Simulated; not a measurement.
# Work function of four layers of honeycomb SnTe

Four layers of honeycomb SnTe between vacuum on both sides (PBE, 12 × 12 k-points in the plane). The curve is the electrostatic potential energy of an electron, averaged over planes parallel to the surface; zero is the Fermi level.

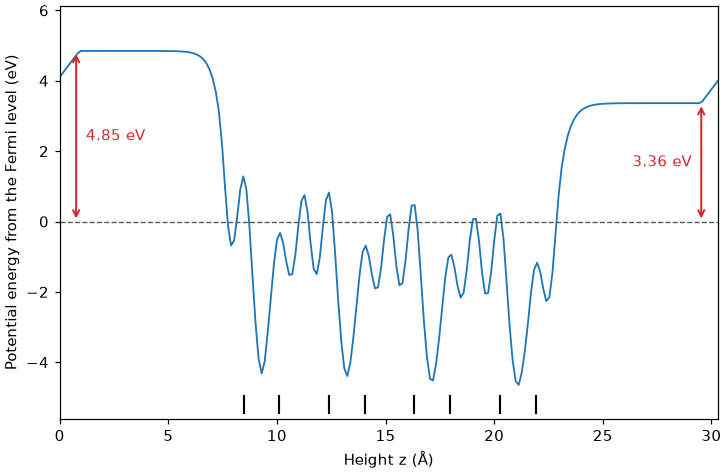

Away from the layers the potential is flat, and its height above the Fermi level is the work function: 3.36 eV on the upper face and 4.85 eV on the lower one. The difference of 1.49 eV is the step that the slab's dipole makes between its two sides. The kink at the cell's edge is the counter-step of the dipole correction. The ticks at the foot mark the eight atomic layers, 13.4 Å from the first to the last. Near the atoms the curve depends on how their cores are smoothed; only its flat parts count here. The sheet is a model: the run doesn't tell whether it can be made.

Unless a measurement is named, the values are calculated.

Run time: 1.9 min on 4 threads of Arm Neoverse V1, shared host (SCF, bands and DOS, PBE, SnTe, 8 atoms, k-mesh 12×12×1, cutoff 420 eV).
